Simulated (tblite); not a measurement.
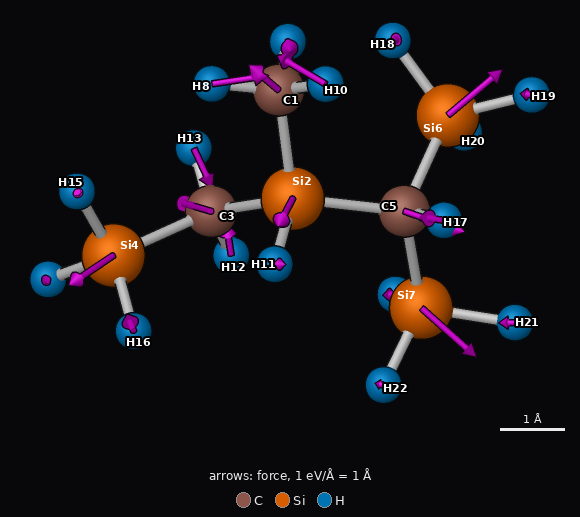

Starting geometry of C$_{3}$H$_{16}$Si$_{4}$ with the computed forces as purple arrows. The picture is a ball-and-stick view, seen at a tilt.

Theory: tblite 0.8.0, GFN2-xTB geometry optimisation, gas phase. 

**Is this structure relaxed? If not, where do the atoms go?**

It isn't relaxed: the largest force vector, on a C atom, is 1.32 eV/Å. The final displacements have little in common with the starting forces (cosine between the two patterns 0.10). The largest moves after the best rigid fit, 1.34 Å, are those of H atoms. By element the largest moves are H 1.34 Å, Si 0.46 Å, C 0.43 Å. Near-neighbour distances that change, for instance: C–Si 1.846 → 1.912 Å, C–Si 1.864 → 1.902 Å, H–Si 1.492 → 1.465 Å, C–H 1.110 → 1.090 Å. Among the angles between lasting bonds that change: Si–C–Si 107.2° → 115.7°, H–C–H 112.7° → 107.6°, C–Si–C 115.2° → 110.3°. Among other motions, groups turn about C–Si by about 50°, C–Si by about 25°. The energy falls by 52.1 kJ/mol in 169 geometry steps.

The GFN2-xTB geometry optimisation behind this (23 atoms in its input) needed 3.2 s on one thread of Arm Neoverse N1, with a peak memory of 0.18 GiB. The host was shared with other jobs, which can slow a run.
